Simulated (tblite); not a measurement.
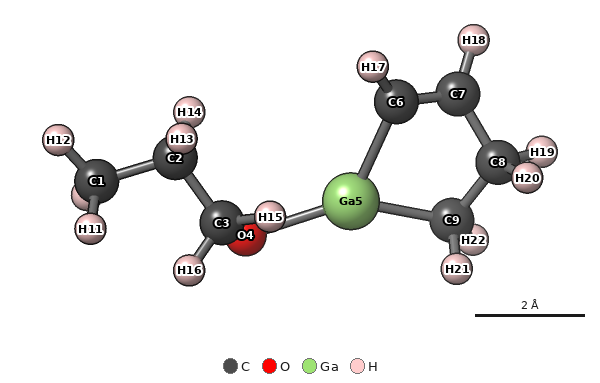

*The starting structure (ball-and-stick view, seen at a tilt; atoms are numbered from 1 in the order of the input). Sticks mark near contacts.*

Bond lengths as drawn: C–C 1.32 to 1.52 Å, C–Ga 1.98 to 2.16 Å, C–H 1.10 to 1.14 Å, C–O 1.39 Å and Ga–O 2.06 Å.

# C7H13GaO: geometry relaxation (part 1 of 2)

System: C7H13GaO.
Method: GFN2-xTB geometry optimisation, gas phase (tblite 0.8.0).

### The input
```
{"job": {"xc": "GFN2-xTB", "basis": "xTB", "kind": "relax"}, "charge": 0, "multiplicity": 1}
C      3.945100    -0.236900    -0.222400
C      2.531300    -0.464200     0.291300
C      1.748600     0.783300     0.069000
O      1.047800     0.818500    -1.133500
Ga    -0.839300     0.479400    -0.385500
C     -1.623000    -1.067400     0.903000
C     -2.887100    -1.196400     0.529700
C     -3.528800     0.107100     0.334100
C     -2.752900     0.936800    -0.627000
H      3.898900    -0.212300    -1.327400
H      4.275500     0.730700     0.211900
H      4.658500    -0.999000     0.136200
H      2.632500    -0.589200     1.413300
H      2.066600    -1.375100    -0.107400
H      1.025000     0.902300     0.899000
H      2.473600     1.626000     0.047300
H     -1.073200    -1.606700     1.693300
H     -3.337500    -2.210100     0.411600
H     -4.505100    -0.131100    -0.194400
H     -3.824400     0.621400     1.271500
H     -2.616200     1.954400    -0.134500
H     -3.326200     1.148000    -1.565600
```

The first line tells a small driver script what to run in tblite; the rest is the geometry in Å.

Run as:
```bash
OMP_NUM_THREADS=1 python <driver script> task.json out
```

### Output
```
step      E/eV     max force
  0    -727.82208    3.865
  1    -728.41658    1.657
  2    -728.70449    1.229
  3    -729.01002    1.256
  4    -729.20519    1.486
  5    -729.37356    1.428
  6    -729.53831    0.915
  7    -729.64286    0.842
  8    -729.74555    0.817
  9    -729.81584    0.928
 10    -729.87711    0.687
 11    -729.92871    0.460
 12    -729.96488    0.489
 13    -729.99408    0.448
 14    -730.02133    0.432
 15    -730.05086    0.381
 16    -730.07760    0.356
 17    -730.10024    0.427
 18    -730.12255    0.412
 19    -730.14788    0.368
 20    -730.17164    0.311
 21    -730.18849    0.359
 22    -730.20052    0.320
 23    -730.21176    0.248
 24    -730.22222    0.285
 25    -730.22852    0.348
 26    -730.23379    0.278
 27    -730.23791    0.180
 28    -730.24554    0.202
 29    -730.25157    0.227
 30    -730.26033    0.218
 31    -730.26759    0.207
 32    -730.27565    0.254
 33    -730.28380    0.245
 34    -730.29296    0.244
 35    -730.30072    0.355
 36    -730.30750    0.195
 37    -730.31353    0.199
 38    -730.32087    0.203
 39    -730.32776    0.197
 40    -730.33560    0.196
 41    -730.34241    0.188
 42    -730.34834    0.171
 43    -730.35235    0.150
 44    -730.35724    0.158
 45    -730.36229    0.156
 46    -730.36775    0.177
 47    -730.37396    0.208
 48    -730.38264    0.234
 49    -730.39328    0.240
 50    -730.40589    0.252
 51    -730.41800    0.268
 52    -730.42531    0.305
 53    -730.43371    0.378
 54    -730.44309    0.177
 55    -730.45354    0.182
 56    -730.46337    0.242
 57    -730.47214    0.248
 58    -730.47941    0.182
 59    -730.48592    0.213
 60    -730.49151    0.236
 61    -730.49588    0.170
 62    -730.50079    0.143
 63    -730.50560    0.165
 64    -730.51130    0.215
 65    -730.51874    0.186
 66    -730.52579    0.237
 67    -730.53094    0.205
 68    -730.53504    0.139
 69    -730.53797    0.123
 70    -730.54024    0.182
 71    -730.54252    0.141
 72    -730.54503    0.110
 73    -730.54702    0.069
 74    -730.54788    0.087
 75    -730.54891    0.084
 76    -730.54997    0.077
 77    -730.55115    0.064
 78    -730.55223    0.071
 79    -730.55341    0.074
 80    -730.55499    0.118
 81    -730.55721    0.125
 82    -730.55980    0.117
 83    -730.56233    0.122
 84    -730.56483    0.115
 85    -730.56763    0.126
 86    -730.57090    0.132
 87    -730.57396    0.099
 88    -730.57627    0.097
 89    -730.57808    0.073
 90    -730.57959    0.072
 91    -730.58103    0.080
 92    -730.58253    0.065
 93    -730.58393    0.079
 94    -730.58514    0.094
 95    -730.58612    0.089
 96    -730.58707    0.079
 97    -730.58835    0.084
 98    -730.59022    0.080
 99    -730.59188    0.103
100    -730.59356    0.137
101    -730.59524    0.128
102    -730.59711    0.093
103    -730.59872    0.076
104    -730.59992    0.087
105    -730.60100    0.126
106    -730.60229    0.121
107    -730.60365    0.113
108    -730.60481    0.075
109    -730.60556    0.076
110    -730.60626    0.088
111    -730.60713    0.106
112    -730.60846    0.108
113    -730.61002    0.084
114    -730.61167    0.100
115    -730.61358    0.104
116    -730.61569    0.150
117    -730.61771    0.207
118    -730.61940    0.140
119    -730.62096    0.079
120    -730.62197    0.063
121    -730.62285    0.054
122    -730.62344    0.043
123    -730.62372    0.029
124    -730.62372    0.029
125    -730.62380    0.022
126    -730.62396    0.022
127    -730.62399    0.021
128    -730.62403    0.012
129    -730.62406    0.011
130    -730.62408    0.009
131    -730.62409    0.010
132    -730.62410    0.008
133    -730.62411    0.010
134    -730.62413    0.010
135    -730.62414    0.010
136    -730.62415    0.011
137    -730.62417    0.010
138    -730.62419    0.010
139    -730.62420    0.010
140    -730.62422    0.008
141    -730.62423    0.009
142    -730.62425    0.011
143    -730.62426    0.010
144    -730.62427    0.009
145    -730.62429    0.009
146    -730.62430    0.007
147    -730.62431    0.009
148    -730.62433    0.009
149    -730.62434    0.010
150    -730.62436    0.011
151    -730.62439    0.012
152    -730.62443    0.013
153    -730.62446    0.012
154    -730.62450    0.014
155    -730.62455    0.018
156    -730.62464    0.027
157    -730.62476    0.028
158    -730.62491    0.032
159    -730.62506    0.029
160    -730.62521    0.028
161    -730.62536    0.034
162    -730.62552    0.028
163    -730.62564    0.021
164    -730.62573    0.019
165    -730.62581    0.020
166    -730.62586    0.018
167    -730.62590    0.015
168    -730.62593    0.014
169    -730.62596    0.016
170    -730.62600    0.019
171    -730.62603    0.014
172    -730.62606    0.011
173    -730.62609    0.014
174    -730.62613    0.023
175    -730.62618    0.026
176    -730.62625    0.021
177    -730.62631    0.021
178    -730.62638    0.021
179    -730.62646    0.033
180    -730.62656    0.035
181    -730.62667    0.024
182    -730.62679    0.020
183    -730.62688    0.018
184    -730.62696    0.017
185    -730.62703    0.020
186    -730.62710    0.017
187    -730.62716    0.017
188    -730.62721    0.020
189    -730.62726    0.016
190    -730.62731    0.014
191    -730.62733    0.014
192    -730.62735    0.011
193    -730.62737    0.009
194    -730.62739    0.008
195    -730.62741    0.009
196    -730.62742    0.009
197    -730.62744    0.009
198    -730.62745    0.009
199    -730.62747    0.010
200    -730.62748    0.011
201    -730.62750    0.009
202    -730.62752    0.011
203    -730.62755    0.014
204    -730.62758    0.015
205    -730.62761    0.012
206    -730.62764    0.009
207    -730.62766    0.009
208    -730.62768    0.009
209    -730.62770    0.009
210    -730.62772    0.009
211    -730.62774    0.011
212    -730.62777    0.015
213    -730.62783    0.019
214    -730.62792    0.025
215    -730.62802    0.022
216    -730.62810    0.023
217    -730.62817    0.024
218    -730.62825    0.024
219    -730.62838    0.031
220    -730.62851    0.031
221    -730.62863    0.022
222    -730.62870    0.016
223    -730.62873    0.013
224    -730.62876    0.018
225    -730.62879    0.014
226    -730.62882    0.010
227    -730.62884    0.011
228    -730.62886    0.013
229    -730.62889    0.013
230    -730.62891    0.012
231    -730.62893    0.010
232    -730.62894    0.009
233    -730.62896    0.009
234    -730.62898    0.009
235    -730.62900    0.008
236    -730.62901    0.008
237    -730.62903    0.008
238    -730.62904    0.008
239    -730.62905    0.007
240    -730.62907    0.010
241    -730.62908    0.009
242    -730.62908    0.006
243    -730.62909    0.005
244    -730.62910    0.005
245    -730.62910    0.004
246    -730.62910    0.005
247    -730.62911    0.006
248    -730.62911    0.006
249    -730.62912    0.007
250    -730.62913    0.007
251    -730.62914    0.006
252    -730.62914    0.005
253    -730.62915    0.005
254    -730.62915    0.005
255    -730.62915    0.005
256    -730.62916    0.004
257    -730.62916    0.004
```

### Trajectory as extended XYZ (Å, eV, eV/Å), 10 of the 12 frames kept, from step=0 to step=257
```
22
Properties=species:S:1:pos:R:3:forces:R:3 step=0 energy=-727.82208
C     3.9451   -0.2369   -0.2224    0.3680  -0.0670  -0.1390
C     2.5313   -0.4642    0.2913    1.1350  -0.9620   1.8100
C     1.7486    0.7833    0.0690   -0.1130   1.0070  -0.1760
O     1.0478    0.8185   -1.1335   -2.0750  -0.3690   0.2440
Ga   -0.8393    0.4794   -0.3855    1.4750  -0.9060  -0.3230
C    -1.6230   -1.0674    0.9030    1.6470   0.0400   1.3560
C    -2.8871   -1.1964    0.5297    1.3290  -1.7860   1.1200
C    -3.5288    0.1071    0.3341   -3.2370  -0.3290  -2.0860
C    -2.7529    0.9368   -0.6270   -1.0430   3.2800  -0.7630
H     3.8989   -0.2123   -1.3274    0.4060   0.1410   0.6610
H     4.2755    0.7307    0.2119    0.0720  -0.5720  -0.6240
H     4.6585   -0.9990    0.1362   -0.4080   0.1820  -0.4030
H     2.6325   -0.5892    1.4133   -0.2440  -0.1130  -0.8870
H     2.0666   -1.3751   -0.1074   -0.0070   0.3520  -0.0780
H     1.0250    0.9023    0.8990    0.3060   0.2730   0.4540
H     2.4736    1.6260    0.0473   -0.5080  -0.0510   0.2640
H    -1.0732   -1.6067    1.6933   -0.0900  -0.5950  -1.2960
H    -3.3375   -2.2101    0.4116   -0.3330   1.1460   0.6650
H    -4.5051   -0.1311   -0.1944    0.4960   0.4370   0.5930
H    -3.8244    0.6214    1.2715    0.5580  -0.5240  -0.3340
H    -2.6162    1.9544   -0.1345   -0.4190  -0.3510  -0.6580
H    -3.3262    1.1480   -1.5656    0.6830  -0.2340   0.6020
22
Properties=species:S:1:pos:R:3:forces:R:3 step=23 energy=-730.21176
C     4.0022   -0.2681   -0.2442    0.0790   0.0000  -0.0430
C     2.6150   -0.4024    0.3721    0.1620  -0.1160   0.0290
C     1.7864    0.8803    0.2380    0.0230   0.0230   0.0430
O     0.7940    0.7945   -0.7663   -0.0900   0.1160  -0.0810
Ga   -0.8846    0.3508   -0.4019   -0.1570   0.0730  -0.1650
C    -1.5291   -1.2354    0.6365   -0.0770  -0.1180  -0.0150
C    -2.8425   -1.0967    0.7489    0.0740   0.0490   0.1500
C    -3.6264    0.0893    0.2097   -0.0280   0.1030  -0.1860
C    -2.8191    1.0903   -0.6208   -0.0710   0.1130  -0.0630
H     3.9311   -0.1754   -1.3259    0.0060   0.0160   0.0310
H     4.5017    0.6189    0.1458    0.0010  -0.0710  -0.0120
H     4.6185   -1.1359   -0.0075   -0.0800   0.0360  -0.0510
H     2.7155   -0.6584    1.4291    0.0180   0.0500   0.0370
H     2.0757   -1.2195   -0.1123   -0.0530   0.0180  -0.0280
H     1.3052    1.0917    1.1981    0.0520   0.0930   0.2240
H     2.4322    1.7289   -0.0093    0.0530   0.0210  -0.0430
H    -0.9766   -2.0839    1.0157   -0.1690  -0.0510   0.1050
H    -3.4782   -1.7981    1.2752    0.0010  -0.1290   0.0190
H    -4.4478   -0.3187   -0.3873    0.0200  -0.0430  -0.0120
H    -4.1008    0.5903    1.0614    0.1380  -0.0480   0.0110
H    -2.9653    2.1166   -0.2675    0.0860  -0.1490  -0.0550
H    -3.1176    1.0603   -1.6742    0.0090   0.0160   0.1070
22
Properties=species:S:1:pos:R:3:forces:R:3 step=46 energy=-730.36775
C     3.9817   -0.2803   -0.3096   -0.0310  -0.0020   0.0140
C     2.6340   -0.3212    0.4041    0.0010   0.0060  -0.0030
C     1.8936    1.0309    0.3846    0.0510   0.0230   0.0330
O     0.5996    0.9429   -0.1644    0.0310   0.0370  -0.0470
Ga   -0.9043    0.1593   -0.4701   -0.0570  -0.0510   0.1420
C    -1.6470   -1.4113    0.5606    0.0420  -0.1160   0.0750
C    -2.9240   -1.1266    0.7533    0.0670  -0.1180   0.1130
C    -3.6426    0.0657    0.1333    0.0440  -0.0840   0.0270
C    -2.7859    0.9865   -0.7292   -0.0050   0.0720  -0.0150
H     3.8496   -0.0343   -1.3616    0.0060   0.0120   0.0320
H     4.6356    0.4644    0.1417   -0.0330  -0.0220  -0.0020
H     4.4710   -1.2507   -0.2421   -0.0120   0.0320  -0.0130
H     2.7790   -0.6496    1.4375   -0.0240   0.0260  -0.0690
H     1.9833   -1.0496   -0.0908    0.0240  -0.0330   0.0100
H     1.7891    1.4120    1.4059    0.0640   0.0390   0.0370
H     2.4680    1.7688   -0.1901   -0.0260  -0.0470  -0.0850
H    -1.1541   -2.2499    1.0335   -0.1020  -0.0120  -0.0290
H    -3.5770   -1.7370    1.3776    0.0580   0.0740  -0.1140
H    -4.4725   -0.3566   -0.4401   -0.0200   0.0960  -0.0460
H    -4.0762    0.6249    0.9668   -0.0440   0.0090   0.0090
H    -2.7524    2.0026   -0.3375   -0.1220   0.0650   0.0050
H    -3.1590    1.0282   -1.7499    0.0890  -0.0060  -0.0730
```

Time and hardware: the GFN2-xTB geometry optimisation behind this (22 atoms in its input) took 1.9 s of wall time on one thread of Arm Neoverse V2. The host was shared with other jobs, which can slow a run.
